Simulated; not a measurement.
**Be started in the widest void in zincblende BeSe, 65 atoms, charge +2**

Wanted: path and barrier of the jump (PBEsol and HSE06).

All numbers are computed with an electronic-structure code (PAW, plane waves).

### 1 The system as built

65 atoms (33 Be, 32 Se); a = 10.258 Å, b = 10.258 Å, c = 10.258 Å, α = 90.00°, β = 90.00°, γ = 90.00°. All atoms were shaken off their sites by about 0.02 Å along each axis; atoms next to an added one may be pushed further to make room. Defect site 1: (0.375, 0.375, 0.375).

The runs, in order: (2) PBEsol relaxation at the single k point (¼, ¼, ¼), on 1 × NVIDIA GB200 with 8 threads of Arm Neoverse-V2; (3) HSE06 single point at the single k point (¼, ¼, ¼), on 1 × NVIDIA GB200 with 8 threads of Arm Neoverse-V2; (4) PBEsol band at the single k point (¼, ¼, ¼), on 1 × NVIDIA GB200 with 8 threads of Arm Neoverse-V2; (5) HSE06 single point at the single k point (¼, ¼, ¼), on 1 × NVIDIA GB200 with 8 threads of Arm Neoverse-V2.

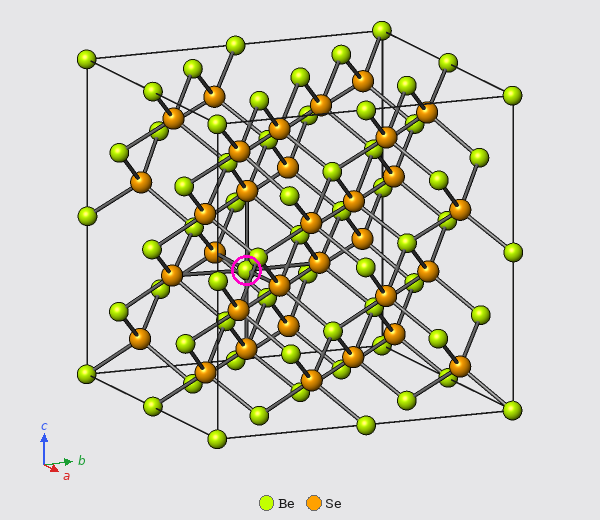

Start, viewed slightly off an axis; beryllium green, selenium orange. Rings mark the defect. Atoms on faces are repeated.

### 2 Relaxation of the positions (PBEsol)

in.yaml reads:

```yaml
crystal:
  lattice:
    - [10.257643, 0.000000, 0.000000]
    - [0.000000, 10.257643, 0.000000]
    - [0.000000, 0.000000, 10.257643]
  atoms:
    - { symbol: Be, position: [0.000072, 0.997940, 0.999729] }
    - { symbol: Be, position: [0.000249, 0.000725, 0.501476] }
    - { symbol: Be, position: [0.001863, 0.501477, 0.998367] }
    - { symbol: Be, position: [0.002341, 0.500251, 0.500067] }
    - { symbol: Be, position: [0.499396, 0.001638, 0.000148] }
    - { symbol: Be, position: [0.499739, 0.998402, 0.499189] }
    - { symbol: Be, position: [0.500549, 0.500188, 0.000384] }
    - { symbol: Be, position: [0.499915, 0.498046, 0.500307] }
    - { symbol: Be, position: [0.249981, 0.247227, 0.998543] }
    - { symbol: Be, position: [0.252075, 0.250038, 0.495546] }
    - { symbol: Be, position: [0.250238, 0.749782, 0.998005] }
    - { symbol: Be, position: [0.245797, 0.752910, 0.500299] }
    - { symbol: Be, position: [0.751205, 0.250515, 0.000383] }
    - { symbol: Be, position: [0.749357, 0.247226, 0.502641] }
    - { symbol: Be, position: [0.746380, 0.752337, 0.001556] }
    - { symbol: Be, position: [0.752561, 0.750384, 0.502906] }
    - { symbol: Be, position: [0.250320, 0.996359, 0.250190] }
    - { symbol: Be, position: [0.250613, 0.997822, 0.754813] }
    - { symbol: Be, position: [0.248071, 0.499432, 0.248338] }
    - { symbol: Be, position: [0.253409, 0.500566, 0.751441] }
    - { symbol: Be, position: [0.751934, 0.000313, 0.251367] }
    - { symbol: Be, position: [0.745620, 0.998385, 0.750072] }
    - { symbol: Be, position: [0.752296, 0.499736, 0.245662] }
    - { symbol: Be, position: [0.748712, 0.498928, 0.751739] }
    - { symbol: Be, position: [0.001258, 0.247119, 0.247717] }
    - { symbol: Be, position: [0.997208, 0.244197, 0.748995] }
    - { symbol: Be, position: [0.997380, 0.747845, 0.250351] }
    - { symbol: Be, position: [0.000805, 0.748093, 0.753576] }
    - { symbol: Be, position: [0.502552, 0.246528, 0.248876] }
    - { symbol: Be, position: [0.500642, 0.254567, 0.751680] }
    - { symbol: Be, position: [0.496625, 0.752125, 0.246365] }
    - { symbol: Be, position: [0.502014, 0.748469, 0.749251] }
    - { symbol: Be, position: [0.374901, 0.374189, 0.373510] }
    - { symbol: Se, position: [0.121971, 0.124818, 0.125469] }
    - { symbol: Se, position: [0.124279, 0.127688, 0.622953] }
    - { symbol: Se, position: [0.125632, 0.626668, 0.121243] }
    - { symbol: Se, position: [0.122936, 0.625735, 0.624061] }
    - { symbol: Se, position: [0.624542, 0.124646, 0.122890] }
    - { symbol: Se, position: [0.622077, 0.124311, 0.625484] }
    - { symbol: Se, position: [0.625384, 0.624219, 0.126195] }
    - { symbol: Se, position: [0.627955, 0.625490, 0.621404] }
    - { symbol: Se, position: [0.381054, 0.370661, 0.125140] }
    - { symbol: Se, position: [0.377409, 0.374839, 0.625368] }
    - { symbol: Se, position: [0.374916, 0.875335, 0.124306] }
    - { symbol: Se, position: [0.372825, 0.873374, 0.624763] }
    - { symbol: Se, position: [0.875568, 0.373055, 0.126941] }
    - { symbol: Se, position: [0.872627, 0.372760, 0.625872] }
    - { symbol: Se, position: [0.872459, 0.877162, 0.124193] }
    - { symbol: Se, position: [0.874771, 0.876376, 0.622414] }
    - { symbol: Se, position: [0.372749, 0.122518, 0.378849] }
    - { symbol: Se, position: [0.374852, 0.126510, 0.877273] }
    - { symbol: Se, position: [0.377464, 0.619227, 0.375172] }
    - { symbol: Se, position: [0.376066, 0.625409, 0.874305] }
    - { symbol: Se, position: [0.876515, 0.125187, 0.372920] }
    - { symbol: Se, position: [0.875967, 0.128261, 0.876528] }
    - { symbol: Se, position: [0.871881, 0.626714, 0.370750] }
    - { symbol: Se, position: [0.870269, 0.628600, 0.873903] }
    - { symbol: Se, position: [0.128621, 0.375570, 0.378434] }
    - { symbol: Se, position: [0.126432, 0.374755, 0.872805] }
    - { symbol: Se, position: [0.124239, 0.877145, 0.375285] }
    - { symbol: Se, position: [0.125918, 0.878343, 0.876120] }
    - { symbol: Se, position: [0.625244, 0.375038, 0.375849] }
    - { symbol: Se, position: [0.625701, 0.374595, 0.873096] }
    - { symbol: Se, position: [0.627266, 0.877513, 0.375540] }
    - { symbol: Se, position: [0.624131, 0.875084, 0.879838] }
  symmetry: { detect: false }
kpoints:
  mp_grid: { grid: [1, 1, 1], shift: [0.25, 0.25, 0.25] }
hamiltonian:
  xc: pbesol
total_charge: 2
scf:
  occupations: { method: fermi_dirac, width: 0.01 }
relax:
  f_tol: 0.03
  max_steps: 80
  escape_saddle: false
  adjacent_minimum: "off"
output:
  forces: true
  eigenvalues: true
  populations: true
  charged_corrections: { epsilon: 7 }
```

Command:

```bash
> dft run in.yaml --threads 8 --pin off --max-ram 118750MiB --runs-dir r --events-out ev --progress --plain --backend cuda --devices 0, --max-vram 170GiB
```

The log of this run was not kept. Its report gave:

| item | value |
| --- | --- |
| plane waves | 21079 |
| k points | 1 |
| bands | 353 |
| electrons | 576 |
| SCF iterations of the last step | 6 |
| free energy (eV) | -176621.7539 |
| E at zero smearing (eV) | -176621.7539 |
| Fermi energy (eV) | 8.104 |
| largest force (eV/Å) | 0.030 on atom 36 |
| monopole term (eV) | 1.138 |

Run time: 3.6 s. Hardware: 1 × NVIDIA GB200 with 8 threads of Arm Neoverse-V2, shared host; peak host memory 1.9 GiB.

The walk:

| accepted step | energy change (eV) | largest force component (eV/Å) | SCF cycles |
| --- | --- | --- | --- |
| 1 | 0.000 | 1.317 | 6 |
| 2 | -0.741 | 0.319 | 5 |
| 3 | -0.794 | 0.271 | 6 |
| 4 | -0.821 | 0.079 | 5 |
| 5 | -0.826 | 0.026 | 6 |

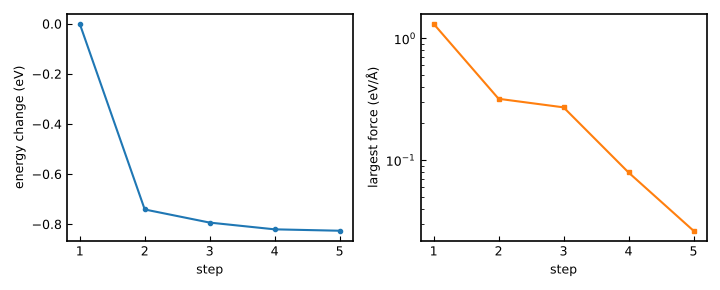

Energy and largest force component along the relaxation.

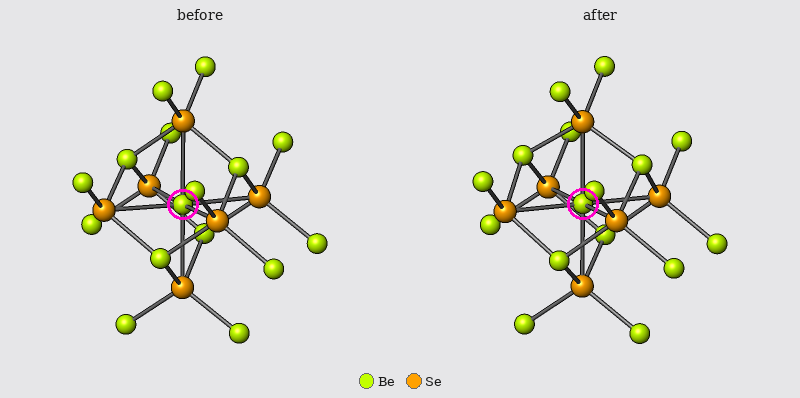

The atoms within about 4 Å of the defect, before and after. The placed atom is ringed.

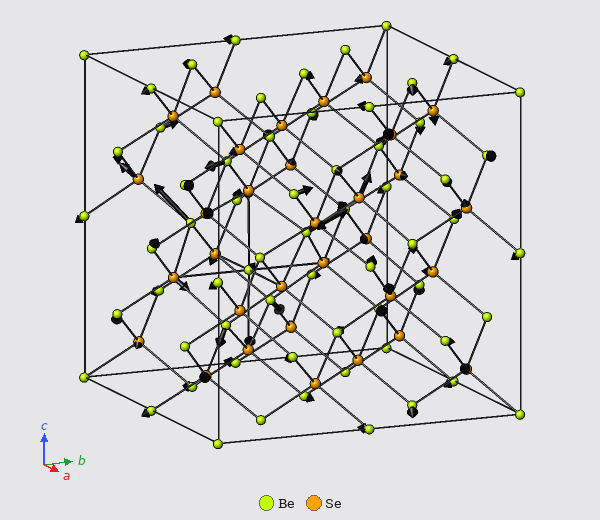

The relaxed cell; black arrows show the larger shifts of the atoms, drawn 11 times longer.

The shell about the placed atom Be33 (Å):

| atom | before (Å) | after (Å) | own shift (Å) |
| --- | --- | --- | --- |
| Be19 | 2.234 | 2.342 | 0.103 |
| Be8 | 2.225 | 2.347 | 0.151 |
| Be10 | 2.185 | 2.348 | 0.161 |
| Be29 | 2.250 | 2.348 | 0.081 |
| Se52 | 2.514 | 2.524 | 0.035 |
| Se43 | 2.584 | 2.530 | 0.038 |
| Se62 | 2.568 | 2.530 | 0.031 |
| Se58 | 2.527 | 2.543 | 0.042 |

Spacing of the frontier levels at the single k point (¼, ¼, ¼): 2.48 eV (6.861 to 9.343 eV). This point lies off Γ, so the spacing can exceed the gap by much.

### 3 HSE06 single point

in.yaml reads:

```yaml
crystal:
  lattice:
    - [10.257643, 0.000000, 0.000000]
    - [0.000000, 10.257643, 0.000000]
    - [0.000000, 0.000000, 10.257643]
  atoms:
    - { symbol: Be, position: [0.998192, 0.998100, 0.998100] }
    - { symbol: Be, position: [0.998646, 0.998459, 0.499150] }
    - { symbol: Be, position: [0.998593, 0.499037, 0.998460] }
    - { symbol: Be, position: [0.999283, 0.502643, 0.502632] }
    - { symbol: Be, position: [0.499264, 0.998496, 0.998572] }
    - { symbol: Be, position: [0.502788, 0.999000, 0.502715] }
    - { symbol: Be, position: [0.502794, 0.502678, 0.999138] }
    - { symbol: Be, position: [0.508006, 0.507743, 0.507837] }
    - { symbol: Be, position: [0.246074, 0.245896, 0.998098] }
    - { symbol: Be, position: [0.242972, 0.242506, 0.505818] }
    - { symbol: Be, position: [0.249906, 0.750616, 0.998259] }
    - { symbol: Be, position: [0.246759, 0.750630, 0.502872] }
    - { symbol: Be, position: [0.750725, 0.249915, 0.998328] }
    - { symbol: Be, position: [0.750740, 0.246631, 0.502772] }
    - { symbol: Be, position: [0.750824, 0.750617, 0.998638] }
    - { symbol: Be, position: [0.751507, 0.751275, 0.499453] }
    - { symbol: Be, position: [0.246092, 0.997994, 0.246010] }
    - { symbol: Be, position: [0.249903, 0.998268, 0.750648] }
    - { symbol: Be, position: [0.242840, 0.505865, 0.242643] }
    - { symbol: Be, position: [0.246849, 0.502766, 0.750619] }
    - { symbol: Be, position: [0.750722, 0.998328, 0.249861] }
    - { symbol: Be, position: [0.750831, 0.998611, 0.750726] }
    - { symbol: Be, position: [0.750737, 0.502758, 0.246736] }
    - { symbol: Be, position: [0.751475, 0.499379, 0.751333] }
    - { symbol: Be, position: [0.998187, 0.245925, 0.245989] }
    - { symbol: Be, position: [0.998418, 0.249901, 0.750630] }
    - { symbol: Be, position: [0.998386, 0.750614, 0.249774] }
    - { symbol: Be, position: [0.998745, 0.750596, 0.750635] }
    - { symbol: Be, position: [0.505870, 0.242597, 0.242821] }
    - { symbol: Be, position: [0.502910, 0.246608, 0.750684] }
    - { symbol: Be, position: [0.502983, 0.750695, 0.246652] }
    - { symbol: Be, position: [0.499594, 0.751272, 0.751399] }
    - { symbol: Be, position: [0.375582, 0.376092, 0.375538] }
    - { symbol: Se, position: [0.123760, 0.123377, 0.123634] }
    - { symbol: Se, position: [0.122538, 0.122306, 0.627899] }
    - { symbol: Se, position: [0.122529, 0.627681, 0.122459] }
    - { symbol: Se, position: [0.124307, 0.626048, 0.626303] }
    - { symbol: Se, position: [0.627992, 0.122292, 0.122447] }
    - { symbol: Se, position: [0.626347, 0.124025, 0.626212] }
    - { symbol: Se, position: [0.626382, 0.626057, 0.124221] }
    - { symbol: Se, position: [0.628940, 0.628690, 0.628882] }
    - { symbol: Se, position: [0.374732, 0.374381, 0.127493] }
    - { symbol: Se, position: [0.375559, 0.375323, 0.622158] }
    - { symbol: Se, position: [0.375284, 0.874763, 0.125622] }
    - { symbol: Se, position: [0.375463, 0.875023, 0.624539] }
    - { symbol: Se, position: [0.875131, 0.374988, 0.125780] }
    - { symbol: Se, position: [0.875280, 0.375211, 0.624403] }
    - { symbol: Se, position: [0.875153, 0.874905, 0.125182] }
    - { symbol: Se, position: [0.875517, 0.875279, 0.625276] }
    - { symbol: Se, position: [0.374732, 0.126994, 0.374546] }
    - { symbol: Se, position: [0.375327, 0.125501, 0.874981] }
    - { symbol: Se, position: [0.375626, 0.622127, 0.375521] }
    - { symbol: Se, position: [0.375465, 0.624255, 0.875250] }
    - { symbol: Se, position: [0.875130, 0.125554, 0.375207] }
    - { symbol: Se, position: [0.875177, 0.125067, 0.875086] }
    - { symbol: Se, position: [0.875329, 0.624234, 0.375401] }
    - { symbol: Se, position: [0.875543, 0.625017, 0.875458] }
    - { symbol: Se, position: [0.127718, 0.374365, 0.374637] }
    - { symbol: Se, position: [0.125879, 0.374989, 0.875011] }
    - { symbol: Se, position: [0.125742, 0.874765, 0.375193] }
    - { symbol: Se, position: [0.125218, 0.874880, 0.875068] }
    - { symbol: Se, position: [0.622269, 0.375296, 0.375413] }
    - { symbol: Se, position: [0.624515, 0.375193, 0.875217] }
    - { symbol: Se, position: [0.624632, 0.875005, 0.375386] }
    - { symbol: Se, position: [0.625387, 0.875266, 0.875428] }
  symmetry: { detect: false }
kpoints:
  mp_grid: { grid: [1, 1, 1], shift: [0.25, 0.25, 0.25] }
hamiltonian:
  xc: hse06
total_charge: 2
scf:
  occupations: { method: fermi_dirac, width: 0.01 }
output:
  forces: true
  eigenvalues: true
  populations: true
  charged_corrections: { epsilon: 7 }
  eigenstates: { kpoints: [[0.25, 0.25, 0.25]], e_range: [-6.0, 6.0], localisation: true }
```

Command:

```bash
> dft run in.yaml --threads 8 --pin off --max-ram 118750MiB --runs-dir r --events-out ev --progress --plain --backend cuda --devices 0, --max-vram 170GiB
```

The log of this run was not kept. Its report gave:

| item | value |
| --- | --- |
| plane waves | 21079 |
| k points | 1 |
| bands | 353 |
| electrons | 576 |
| SCF iterations | 19 |
| outer exchange loops | 2 |
| free energy (eV) | -178194.2147 |
| E at zero smearing (eV) | -178194.2147 |
| Fermi energy (eV) | 8.058 |
| largest force (eV/Å) | 0.080 on atom 50 |
| monopole term (eV) | 1.138 |

Run time: 16 s. Hardware: 1 × NVIDIA GB200 with 8 threads of Arm Neoverse-V2, shared host; peak host memory 3.6 GiB.

Top filled level 6.354 eV, lowest empty level 9.757 eV: 3.40 eV apart at the single k point (¼, ¼, ¼). This point lies off Γ, so the spacing can exceed the gap by much.

Frontier states and how far they spread:

| level (eV) | spin | filling | atoms sharing it | main element | its share | largest atom |
| --- | --- | --- | --- | --- | --- | --- |
| -0.48 | both | 2.00 | 42.4 | Se | 0.72 | – |
| -0.48 | both | 2.00 | 42.0 | Se | 0.72 | – |
| -0.44 | both | 2.00 | 44.8 | Se | 0.72 | – |
| -0.01 | both | 2.00 | 49.9 | Se | 0.75 | – |
| 0.00 | both | 2.00 | 49.9 | Se | 0.75 | – |
| 3.40 | both | 0.00 | 13.3 | Be | 0.63 | Be33 (0.24) |

Forces by HSE06 reach 0.08 eV/Å at most on these atoms (on Se50).

### 4 Nudged elastic band for the jump

in.yaml: that of step 3 with these lines changed.

```diff
@@ -75,3 +75,3 @@
 hamiltonian:
-  xc: hse06
+  xc: pbesol
 total_charge: 2
@@ -79,7 +79,72 @@
   occupations: { method: fermi_dirac, width: 0.01 }
-output:
-  forces: true
-  eigenvalues: true
-  populations: true
-  charged_corrections: { epsilon: 7 }
-  eigenstates: { kpoints: [[0.25, 0.25, 0.25]], e_range: [-6.0, 6.0], localisation: true }
+neb:
+  images: 5
+  f_tol: 0.06
+  max_iterations: 90
+  relax_end_points: true
+  final_atoms:
+    - { symbol: Be, position: [0.998192, 0.998100, 0.998100] }
+    - { symbol: Be, position: [0.998646, 0.998459, 0.499150] }
+    - { symbol: Be, position: [0.998593, 0.499037, 0.998460] }
+    - { symbol: Be, position: [0.999283, 0.502643, 0.502632] }
+    - { symbol: Be, position: [0.499264, 0.998496, 0.998572] }
+    - { symbol: Be, position: [0.502788, 0.999000, 0.502715] }
+    - { symbol: Be, position: [0.502794, 0.502678, 0.999138] }
+    - { symbol: Be, position: [0.508006, 0.507743, 0.507837] }
+    - { symbol: Be, position: [0.246074, 0.245896, 0.998098] }
+    - { symbol: Be, position: [0.242972, 0.242506, 0.505818] }
+    - { symbol: Be, position: [0.249906, 0.750616, 0.998259] }
+    - { symbol: Be, position: [0.246759, 0.750630, 0.502872] }
+    - { symbol: Be, position: [0.750725, 0.249915, 0.998328] }
+    - { symbol: Be, position: [0.750740, 0.246631, 0.502772] }
+    - { symbol: Be, position: [0.750824, 0.750617, 0.998638] }
+    - { symbol: Be, position: [0.751507, 0.751275, 0.499453] }
+    - { symbol: Be, position: [0.246092, 0.997994, 0.246010] }
+    - { symbol: Be, position: [0.249903, 0.998268, 0.750648] }
+    - { symbol: Be, position: [0.242840, 0.505865, 0.242643] }
+    - { symbol: Be, position: [0.246849, 0.502766, 0.750619] }
+    - { symbol: Be, position: [0.750722, 0.998328, 0.249861] }
+    - { symbol: Be, position: [0.750831, 0.998611, 0.750726] }
+    - { symbol: Be, position: [0.750737, 0.502758, 0.246736] }
+    - { symbol: Be, position: [0.751475, 0.499379, 0.751333] }
+    - { symbol: Be, position: [0.998187, 0.245925, 0.245989] }
+    - { symbol: Be, position: [0.998418, 0.249901, 0.750630] }
+    - { symbol: Be, position: [0.998386, 0.750614, 0.249774] }
+    - { symbol: Be, position: [0.998745, 0.750596, 0.750635] }
+    - { symbol: Be, position: [0.505870, 0.242597, 0.242821] }
+    - { symbol: Be, position: [0.502910, 0.246608, 0.750684] }
+    - { symbol: Be, position: [0.502983, 0.750695, 0.246652] }
+    - { symbol: Be, position: [0.499594, 0.751272, 0.751399] }
+    - { symbol: Be, position: [0.500582, 0.501092, 0.250538] }
+    - { symbol: Se, position: [0.123760, 0.123377, 0.123634] }
+    - { symbol: Se, position: [0.122538, 0.122306, 0.627899] }
+    - { symbol: Se, position: [0.122529, 0.627681, 0.122459] }
+    - { symbol: Se, position: [0.124307, 0.626048, 0.626303] }
+    - { symbol: Se, position: [0.627992, 0.122292, 0.122447] }
+    - { symbol: Se, position: [0.626347, 0.124025, 0.626212] }
+    - { symbol: Se, position: [0.626382, 0.626057, 0.124221] }
+    - { symbol: Se, position: [0.628940, 0.628690, 0.628882] }
+    - { symbol: Se, position: [0.374732, 0.374381, 0.127493] }
+    - { symbol: Se, position: [0.375559, 0.375323, 0.622158] }
+    - { symbol: Se, position: [0.375284, 0.874763, 0.125622] }
+    - { symbol: Se, position: [0.375463, 0.875023, 0.624539] }
+    - { symbol: Se, position: [0.875131, 0.374988, 0.125780] }
+    - { symbol: Se, position: [0.875280, 0.375211, 0.624403] }
+    - { symbol: Se, position: [0.875153, 0.874905, 0.125182] }
+    - { symbol: Se, position: [0.875517, 0.875279, 0.625276] }
+    - { symbol: Se, position: [0.374732, 0.126994, 0.374546] }
+    - { symbol: Se, position: [0.375327, 0.125501, 0.874981] }
+    - { symbol: Se, position: [0.375626, 0.622127, 0.375521] }
+    - { symbol: Se, position: [0.375465, 0.624255, 0.875250] }
+    - { symbol: Se, position: [0.875130, 0.125554, 0.375207] }
+    - { symbol: Se, position: [0.875177, 0.125067, 0.875086] }
+    - { symbol: Se, position: [0.875329, 0.624234, 0.375401] }
+    - { symbol: Se, position: [0.875543, 0.625017, 0.875458] }
+    - { symbol: Se, position: [0.127718, 0.374365, 0.374637] }
+    - { symbol: Se, position: [0.125879, 0.374989, 0.875011] }
+    - { symbol: Se, position: [0.125742, 0.874765, 0.375193] }
+    - { symbol: Se, position: [0.125218, 0.874880, 0.875068] }
+    - { symbol: Se, position: [0.622269, 0.375296, 0.375413] }
+    - { symbol: Se, position: [0.624515, 0.375193, 0.875217] }
+    - { symbol: Se, position: [0.624632, 0.875005, 0.375386] }
+    - { symbol: Se, position: [0.625387, 0.875266, 0.875428] }
```

Command:

```bash
> dft run in.yaml --threads 8 --pin off --max-ram 118750MiB --runs-dir r --events-out ev --progress --plain --backend cuda --devices 0, --max-vram 170GiB
```

Only the run's report was kept, not its log:

| item | value |
| --- | --- |
| plane waves | 21079 |
| k points | 1 |
| bands | 353 |
| electrons | 576 |
| SCF iterations of the last step | 5 |
| free energy (eV) | -176621.6237 |
| E at zero smearing (eV) | -176621.6237 |
| Fermi energy (eV) | 7.991 |
| largest force (eV/Å) | 0.027 on atom 33 |

Wall time 17 s (1 × NVIDIA GB200 with 8 threads of Arm Neoverse-V2, shared host); peak host memory 2.6 GiB.

Images of the final band:

| image | path (Å) | energy (eV) | Be33: x | y | z (Å) |
| --- | --- | --- | --- | --- | --- |
| 0 | 0.00 | 0.000 | 3.852 | 3.858 | 3.853 |
| 1 | 0.36 | 0.036 | 4.038 | 4.038 | 3.658 |
| 2 | 0.71 | 0.101 | 4.233 | 4.231 | 3.460 |
| 3 | 1.07 | 0.131 | 4.431 | 4.429 | 3.260 |
| 4 | 1.49 | 0.051 | 4.670 | 4.668 | 3.018 |
| 5 | 1.92 | -0.187 | 4.906 | 4.904 | 2.781 |
| 6 | 2.34 | -0.372 | 5.128 | 5.126 | 2.563 |

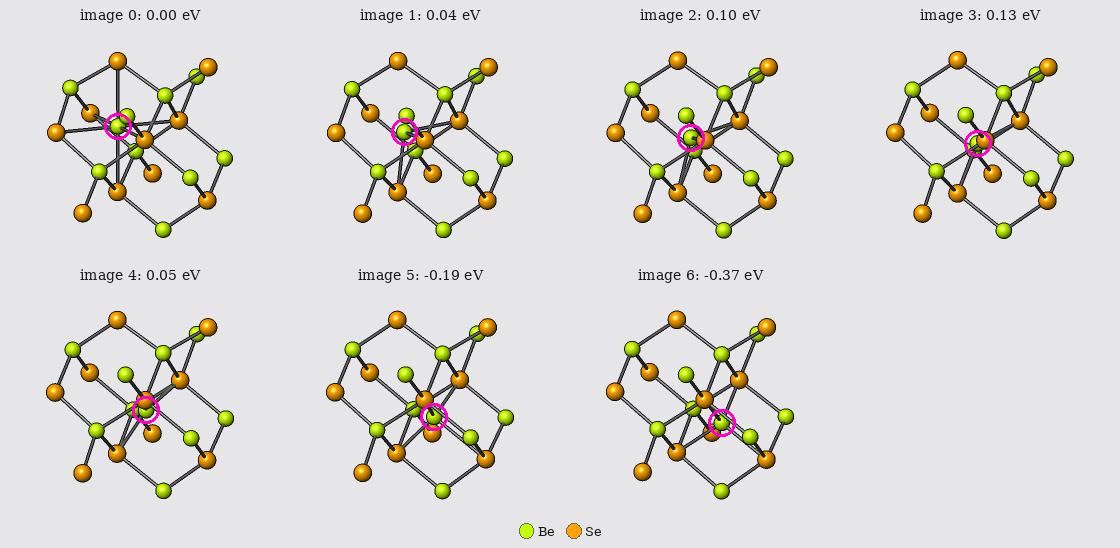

The atoms about the path in each image; Be33 is ringed.

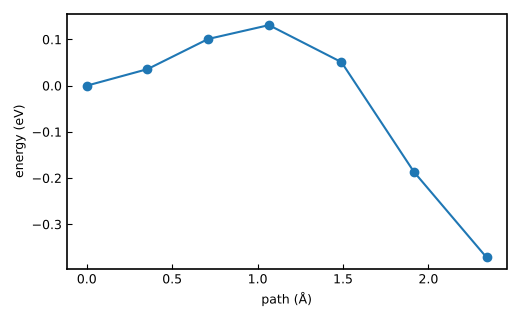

Energy along the path.

At the highest image the nearest atoms to Be33 are Se52 at 2.16 Å, Se62 at 2.16 Å, Se42 at 2.17 Å, Be19 at 2.29 Å, Be29 at 2.29 Å.

The barrier read from these images is 0.13 eV, at the single k point (¼, ¼, ¼) in a cell of 65 atoms; the order of the top was left open.

[end of part 1 of 2]
